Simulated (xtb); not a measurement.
Geometry relaxation of CH5BOSi (part 3 of 3)

CH5BOSi; GFN1-xTB (xtb 6.7.1). 

Geometry of the input (Å):
```
B  -0.7442  1.2463  0.1944
C  0.4951  0.5866  0.0347
O  0.6160  -0.1127  -1.1102
Si 0.3813  -1.7063  -0.0845
H  -1.7226  1.0817  -0.7481
H  -1.0323  2.0963  1.0087
H  1.3466  0.9388  0.4111
H  -0.7881  -1.7668  -0.1606
H  1.5325  -1.8786  0.6089
```

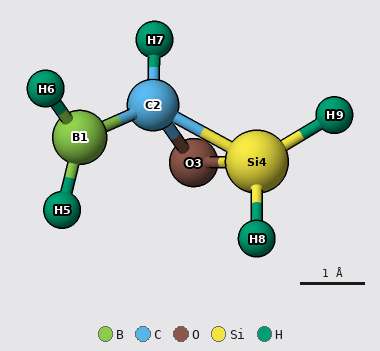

*The geometry at step 6 of the log (ball-and-stick view, seen at a tilt; atoms are numbered from 1 in the order of the input).*

**Log, continued**
```
 ---------------------------------
O3-C2-B1-H5= 14.40            O3-C2-B1-H6=187.40            Si4-C2-B1-H5=311.53           Si4-C2-B1-H6=124.53
H7-C2-B1-H5=154.84            H7-C2-B1-H6=327.84            Si4-O3-C2-B1=255.14           Si4-O3-C2-H7=110.09
O3-Si4-C2-B1=106.81           O3-Si4-C2-H7=264.65           H8-Si4-C2-B1=  4.58           H8-Si4-C2-O3=257.77
H8-Si4-C2-H7=162.42           H9-Si4-C2-B1=209.60           H9-Si4-C2-O3=102.78           H9-Si4-C2-H7=  7.43
H8-Si4-O3-C2=108.08           H9-Si4-O3-C2=252.23
           -------------------------------------------------
          |                Final Singlepoint                |
           -------------------------------------------------

          ...................................................
          :                      SETUP                      :
          :.................................................:
          :  # basis functions                  32          :
          :  # atomic orbitals                  31          :
          :  # shells                           19          :
          :  # electrons                        22          :
          :  # halogen bonds                     0          :
          :  max. iterations                   250          :
          :  Hamiltonian                  GFN1-xTB          :
          :  restarted?                      false          :
          :  GBSA solvation                  false          :
          :  PC potential                    false          :
          :  electronic temp.          300.0000000     K    :
          :  accuracy                    1.0000000          :
          :  -> integral cutoff          0.2500000E+02      :
          :  -> integral neglect         0.1000000E-07      :
          :  -> SCF convergence          0.1000000E-05 Eh   :
          :  -> wf. convergence          0.2000000E-04 e    :
          :  Broyden damping             0.4000000          :
          :  net charge                          0          :
          :  unpaired electrons                  0          :
          ...................................................

 iter      E             dE          RMSdq      gap      omega  full diag
   1    -12.8670161 -0.128670E+02  0.113E-05    4.32       0.0  T
   2    -12.8670161 -0.115463E-12  0.564E-06    4.32    5913.8  T
   3    -12.8670161 -0.888178E-14  0.181E-06    4.32   18387.3  T

   *** convergence criteria satisfied after 3 iterations ***

         #    Occupation            Energy/Eh            Energy/eV
      -------------------------------------------------------------
         1        2.0000           -0.7630347             -20.7632
       ...           ...                  ...                  ...
         5        2.0000           -0.5615134             -15.2796
         6        2.0000           -0.5244894             -14.2721
         7        2.0000           -0.5188007             -14.1173
         8        2.0000           -0.4782232             -13.0131
         9        2.0000           -0.4605151             -12.5313
        10        2.0000           -0.4483625             -12.2006
        11        2.0000           -0.4215873             -11.4720 (HOMO)
        12                         -0.2628443              -7.1524 (LUMO)
        13                         -0.2119475              -5.7674
        14                         -0.1749415              -4.7604
        15                         -0.1543129              -4.1991
        16                         -0.1113656              -3.0304
       ...                                ...                  ...
        31                          1.5686241              42.6844
      -------------------------------------------------------------
                  HL-Gap            0.1587429 Eh            4.3196 eV
             Fermi-level           -0.3422158 Eh           -9.3122 eV

 SCC (total)                   0 d,  0 h,  0 min,  0.004 sec
 SCC setup                      ...        0 min,  0.000 sec (  0.978%)
 Dispersion                     ...        0 min,  0.000 sec (  0.468%)
 classical contributions        ...        0 min,  0.000 sec (  0.162%)
 integral evaluation            ...        0 min,  0.001 sec ( 28.807%)
 iterations                     ...        0 min,  0.000 sec (  9.784%)
 molecular gradient             ...        0 min,  0.002 sec ( 57.555%)
 printout                       ...        0 min,  0.000 sec (  2.126%)

         :::::::::::::::::::::::::::::::::::::::::::::::::::::
         ::                     SUMMARY                     ::
         :::::::::::::::::::::::::::::::::::::::::::::::::::::
         :: total energy             -12.748077313815 Eh    ::
         :: gradient norm              0.003746297498 Eh/a0 ::
         :: HOMO-LUMO gap              4.319615418797 eV    ::
         ::.................................................::
         :: SCC energy               -12.867016131560 Eh    ::
         :: -> electrostatic           0.036710102593 Eh    ::
         :: repulsion energy           0.121400899390 Eh    ::
         :: dispersion energy         -0.002462081645 Eh    ::
         :: halogen bond corr.         0.000000000000 Eh    ::
         :: add. restraining           0.000000000000 Eh    ::
         :: total charge              -0.000000000000 e     ::
         :::::::::::::::::::::::::::::::::::::::::::::::::::::

           -------------------------------------------------
          |                Property Printout                |
           -------------------------------------------------

    * Orbital Energies and Occupations

         #    Occupation            Energy/Eh            Energy/eV
      -------------------------------------------------------------
         1        2.0000           -0.7630347             -20.7632
         2        2.0000           -0.6332852             -17.2326
         3        2.0000           -0.6183339             -16.8257
         4        2.0000           -0.5759921             -15.6735
         5        2.0000           -0.5615134             -15.2796
         6        2.0000           -0.5244894             -14.2721
         7        2.0000           -0.5188007             -14.1173
         8        2.0000           -0.4782232             -13.0131
         9        2.0000           -0.4605151             -12.5313
        10        2.0000           -0.4483625             -12.2006
        11        2.0000           -0.4215873             -11.4720 (HOMO)
        12                         -0.2628443              -7.1524 (LUMO)
        13                         -0.2119475              -5.7674
        14                         -0.1749415              -4.7604
        15                         -0.1543129              -4.1991
        16                         -0.1113656              -3.0304
        17                         -0.0762267              -2.0742
        18                         -0.0712300              -1.9383
        19                         -0.0648203              -1.7638
        20                         -0.0538108              -1.4643
        21                         -0.0373375              -1.0160
        22                         -0.0109644              -0.2984
       ...                                ...                  ...
        31                          1.5686241              42.6844
      -------------------------------------------------------------
                  HL-Gap            0.1587429 Eh            4.3196 eV
             Fermi-level           -0.3422158 Eh           -9.3122 eV

  Mulliken/CM5 charges         n(s)   n(p)   n(d)
     1B     0.14101 -0.14636   1.004  1.855  0.000
     2C     0.06391  0.13427   1.055  2.881  0.000
     3O    -0.42109 -0.45272   1.692  4.729  0.000
     4Si    0.41354  0.19590   1.204  1.635  0.748
     5H    -0.07711  0.02933   1.077  0.000  0.000
     6H    -0.09164  0.01269   1.092  0.000  0.000
     7H     0.03921  0.10778   0.961  0.000  0.000
     8H    -0.03399  0.05887   1.034  0.000  0.000
     9H    -0.03384  0.06024   1.034  0.000  0.000

Wiberg/Mayer (AO) data.
largest (>0.10) Wiberg bond orders for each atom

 ---------------------------------------------------------------------------
     #   Z sym  total        # sym  WBO       # sym  WBO       # sym  WBO
 ---------------------------------------------------------------------------
     1   5 B    3.340 --     2 C    1.216     6 H    0.962     5 H    0.960
                             4 Si   0.150
     2   6 C    3.779 --     1 B    1.216     7 H    0.943     4 Si   0.832
                             3 O    0.738
     3   8 O    2.294 --     4 Si   1.476     2 C    0.738
     4  14 Si   4.350 --     3 O    1.476     8 H    0.928     9 H    0.926
                             2 C    0.832     1 B    0.150
     5   1 H    0.995 --     1 B    0.960
     6   1 H    0.997 --     1 B    0.962
     7   1 H    1.008 --     2 C    0.943
     8   1 H    0.995 --     4 Si   0.928
     9   1 H    0.995 --     4 Si   0.926
 ---------------------------------------------------------------------------

Topologies differ in total number of bonds
Writing topology from bond orders to xtbtopo.mol

 dipole moment from electron density (au)
     X       Y       Z
   0.1847  -0.8658   0.9470  total (Debye):    3.295

           -------------------------------------------------
          |                Geometry Summary                 |
           -------------------------------------------------

      molecular mass/u    :       71.9463713
   center of mass at/Å    :        0.2795326      -0.2656328      -0.2336249
  moments of inertia/u·Å² :        0.3866886E+02   0.1029951E+03   0.1181446E+03
rotational constants/cm⁻¹ :        0.4359486E+00   0.1636741E+00   0.1426865E+00

 * 8 selected distances

     #   Z          #   Z                                           value/Å
     1   5 B        2   6 C                                       1.5030819
     2   6 C        4  14 Si                                      1.8729264 (max)
     3   8 O        4  14 Si                                      1.6095701
     1   5 B        5   1 H                                       1.1855307
     1   5 B        6   1 H                                       1.1870180
     2   6 C        7   1 H                                       1.0896413 (min)
     4  14 Si       8   1 H                                       1.4406103
     4  14 Si       9   1 H                                       1.4328252

 * 6 distinct bonds (by element types)

   Z      Z             #   av. dist./Å        max./Å        min./Å
   1 H    5 B           2     1.1862743     1.1870180     1.1855307
   1 H    6 C           1     1.0896413     1.0896413     1.0896413
   5 B    6 C           1     1.5030819     1.5030819     1.5030819
   1 H   14 Si          2     1.4367177     1.4406103     1.4328252
   6 C   14 Si          1     1.8729264     1.8729264     1.8729264
   8 O   14 Si          1     1.6095701     1.6095701     1.6095701

optimized geometry written to: xtbopt.json

           -------------------------------------------------
          | TOTAL ENERGY              -12.748077313815 Eh   |
          | GRADIENT NORM               0.003746297498 Eh/α |
          | HOMO-LUMO GAP               4.319615418797 eV   |
           -------------------------------------------------

------------------------------------------------------------------------
------------------------------------------------------------------------
 total:
 *  cpu-time:     0 d,  0 h,  0 min,  0.070 sec
 * ratio c/w:     0.999 speedup
 SCF:
 *  cpu-time:     0 d,  0 h,  0 min,  0.005 sec
 * ratio c/w:     1.000 speedup
 ANC optimizer:
 *  cpu-time:     0 d,  0 h,  0 min,  0.059 sec
 * ratio c/w:     0.999 speedup
```

**Standard error**
```
normal termination of xtb
```

**Trajectory as extended XYZ (Å, eV, eV/Å), 12 frames, from step=0 to step=11**
```
9
Properties=species:S:1:pos:R:3 step=0 energy=-342.63685
B    -0.7442    1.2463    0.1944
C     0.4951    0.5867    0.0347
O     0.6160   -0.1127   -1.1102
Si    0.3813   -1.7063   -0.0845
H    -1.7226    1.0817   -0.7481
H    -1.0323    2.0963    1.0087
H     1.3466    0.9388    0.4111
H    -0.7881   -1.7669   -0.1605
H     1.5325   -1.8786    0.6089
9
Properties=species:S:1:pos:R:3 step=1 energy=-345.37628
B    -0.8003    1.2644    0.1724
C     0.4725    0.5624    0.0215
O     0.6539   -0.1790   -1.1581
Si    0.4176   -1.5748   -0.0681
H    -1.6928    1.0726   -0.7024
H    -1.0346    2.0879    1.0133
H     1.3747    0.9359    0.4428
H    -0.8896   -1.7880   -0.1850
H     1.5829   -1.8961    0.6181
9
Properties=species:S:1:pos:R:3 step=2 energy=-346.68145
B    -0.8393    1.2849    0.1305
C     0.4472    0.5146    0.0419
O     0.6974   -0.2507   -1.1947
Si    0.4242   -1.3295   -0.0146
H    -1.6764    1.0730   -0.6472
H    -1.0257    2.0748    1.0028
H     1.3825    0.9352    0.4580
H    -0.9398   -1.8641   -0.2210
H     1.6142   -1.9529    0.5988
9
Properties=species:S:1:pos:R:3 step=3 energy=-346.76599
B    -0.8246    1.3293    0.0952
C     0.4690    0.5550    0.0437
O     0.7642   -0.2635   -1.1813
Si    0.4122   -1.3382   -0.0151
H    -1.7402    1.0442   -0.6283
H    -1.0312    2.0664    1.0084
H     1.3912    0.9832    0.4699
H    -0.9441   -1.8880   -0.2126
H     1.5877   -2.0031    0.5746
9
Properties=species:S:1:pos:R:3 step=4 energy=-346.82530
B    -0.8502    1.2773    0.1256
C     0.4765    0.5635    0.0530
O     0.8207   -0.2903   -1.1843
Si    0.4056   -1.3346   -0.0227
H    -1.7432    1.0875   -0.6418
H    -1.0178    2.0528    1.0012
H     1.3828    1.0401    0.4530
H    -0.9402   -1.9102   -0.1786
H     1.5502   -2.0007    0.5489
9
Properties=species:S:1:pos:R:3 step=5 energy=-346.86104
B    -0.8485    1.2929    0.1069
C     0.4714    0.5667    0.0504
O     0.8441   -0.2879   -1.2031
Si    0.4087   -1.3010   -0.0227
H    -1.7443    1.0529   -0.6342
H    -1.0139    2.0372    1.0161
H     1.3715    1.0330    0.4556
H    -0.9253   -1.8893   -0.1603
H     1.5207   -2.0191    0.5457
9
Properties=species:S:1:pos:R:3 step=6 energy=-346.87799
B    -0.8486    1.3066    0.1081
C     0.4644    0.5758    0.0554
O     0.8296   -0.2836   -1.2035
Si    0.4236   -1.2967   -0.0291
H    -1.7390    1.0515   -0.6241
H    -1.0170    2.0520    1.0141
H     1.3681    1.0395    0.4418
H    -0.8948   -1.9059   -0.1655
H     1.4979   -2.0540    0.5573
9
Properties=species:S:1:pos:R:3 step=7 energy=-346.88507
B    -0.8432    1.2988    0.1117
C     0.4720    0.5850    0.0499
O     0.8279   -0.2708   -1.2159
Si    0.4264   -1.2878   -0.0278
H    -1.7442    1.0514   -0.6163
H    -1.0277    2.0414    1.0178
H     1.3783    1.0455    0.4245
H    -0.8715   -1.9058   -0.1649
H     1.4663   -2.0724    0.5755
9
Properties=species:S:1:pos:R:3 step=8 energy=-346.88842
B    -0.8428    1.3005    0.1152
C     0.4719    0.5822    0.0579
O     0.8168   -0.2689   -1.2103
Si    0.4240   -1.2894   -0.0324
H    -1.7377    1.0500   -0.6234
H    -1.0269    2.0497    1.0166
H     1.3841    1.0450    0.4248
H    -0.8685   -1.9204   -0.1640
H     1.4635   -2.0636    0.5700
9
Properties=species:S:1:pos:R:3 step=9 energy=-346.89022
B    -0.8457    1.3019    0.1170
C     0.4728    0.5851    0.0637
O     0.8074   -0.2642   -1.2030
Si    0.4177   -1.2872   -0.0281
H    -1.7258    1.0547   -0.6379
H    -1.0363    2.0561    1.0132
H     1.3896    1.0487    0.4293
H    -0.8688   -1.9337   -0.1507
H     1.4733   -2.0761    0.5508
9
Properties=species:S:1:pos:R:3 step=10 energy=-346.89199
B    -0.8433    1.3059    0.1137
C     0.4736    0.5830    0.0630
O     0.8011   -0.2638   -1.2036
Si    0.4128   -1.2891   -0.0271
H    -1.7213    1.0628   -0.6417
H    -1.0404    2.0547    1.0144
H     1.3926    1.0364    0.4359
H    -0.8675   -1.9442   -0.1450
H     1.4767   -2.0604    0.5449
9
Properties=species:S:1:pos:R:3 step=11 energy=-346.89286
B    -0.8422    1.3088    0.1129
C     0.4723    0.5815    0.0632
O     0.7984   -0.2631   -1.2047
Si    0.4106   -1.2883   -0.0261
H    -1.7227    1.0660   -0.6429
H    -1.0387    2.0578    1.0126
H     1.3912    1.0287    0.4412
H    -0.8634   -1.9505   -0.1441
H     1.4789   -2.0556    0.5423
```

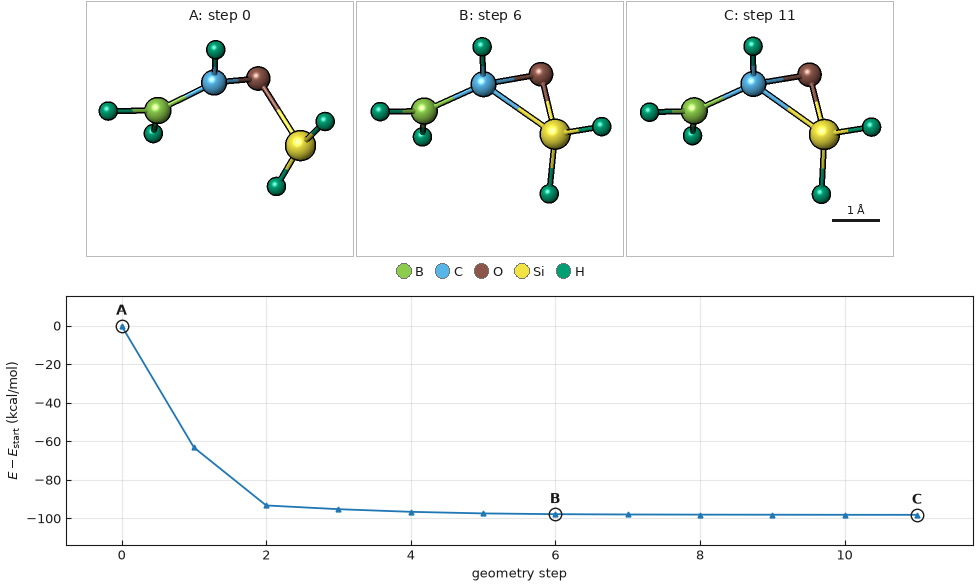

*Frames of the relaxation (ball-and-stick view, seen at a tilt) above the curves, on which the letters mark them (steps are counted from 0).*

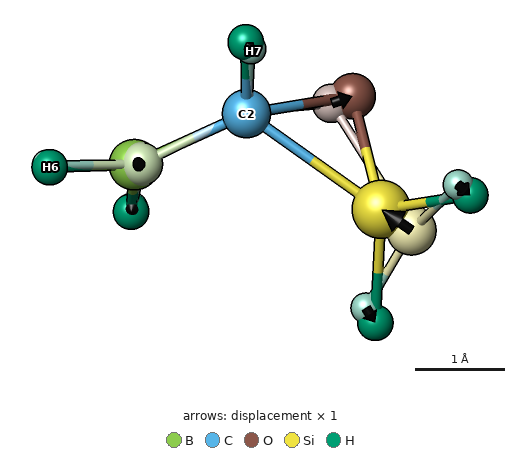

*Start (faint) and end (solid) with the displacements as black arrows, at true length (ball-and-stick view, seen at a tilt). The two geometries are laid on each other by the best rigid fit.*

The energy falls by 98.1 kcal/mol in 11 geometry steps. The atom that moves furthest after the best rigid fit is Si4 (0.42 Å). Largest moves by element: Si 0.42 Å, O 0.25 Å, H 0.20 Å, B 0.14 Å, C 0.04 Å. Distances before and after: C2–Si4 2.299 → 1.873 Å, O3–Si4 1.910 → 1.610 Å, Si4–H8 1.173 → 1.441 Å, C2–O3 1.347 → 1.558 Å. Among the angles that change: H8–Si4–H9 150.9° → 116.5°, O3–Si4–H8 97.5° → 116.5°, C2–O3–Si4 88.0° → 72.5°. (Atoms are counted from 1 in the order of the input.)

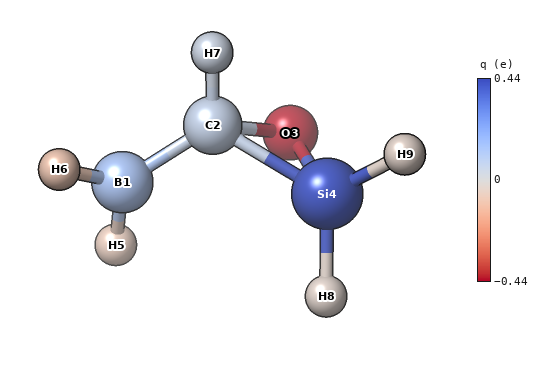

*Mulliken charges, as the colour of each atom (ball-and-stick view, seen at a tilt; atoms are numbered from 1 in the order of the input).*

By element: B +0.14, C +0.06, O −0.42, Si +0.41 and H −0.09 to +0.04 e.

**Summary**

- outcome: converged
- electrons treated: 22
- total energy: −12.748077 hartree
- dispersion energy: −0.002462 hartree
- basis functions: 32
- HOMO: −11.47 eV
- LUMO: −7.15 eV
- dipole moment: 3.30 D
- peak memory: 0.071 GiB
